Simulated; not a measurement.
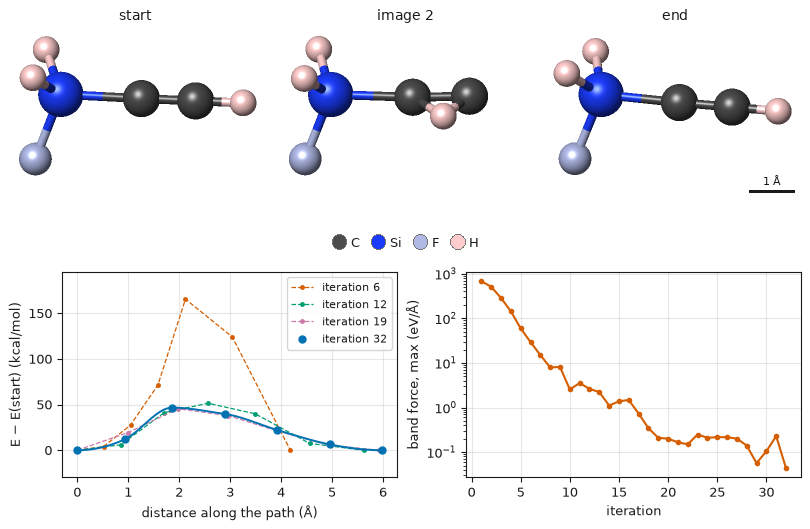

A nudged-elastic-band calculation for C2H3FSi. Images are numbered from 0 (start) to 6 (end). The plot follows the band through its iterations. Style: ball-and-stick. Shown from a free direction.

Method: RKS revPBE-D4/6-31G*. Settings: 5 movable images; climbing image; force threshold 0.05 eV/Å; iteration limit 60; starting path through a guess of the saddle point.

Question: Judge this run.

Answer: The result is final at these settings. The band converged in 32 iterations. The largest component of the band force went from 680 to 0.044 eV/Å. The climbing image converged on the top of the path. Its vibrational analysis gives one imaginary mode (834i cm⁻¹), as a transition state must have. The first iteration put the highest image at 4855.6 kcal/mol. The barrier is about 46.7 kcal/mol in both directions, with image 2 at the top; the ends have the same energy.

Wall-clock times: revPBE-D4/6-31G* vibrational analysis, 39 s; revPBE-D4/6-31G* path search (7 atoms), 4 min. They ran on one thread of Arm Neoverse V2. This isn't a like-for-like benchmark. The hosts were shared, and the program was a development build.
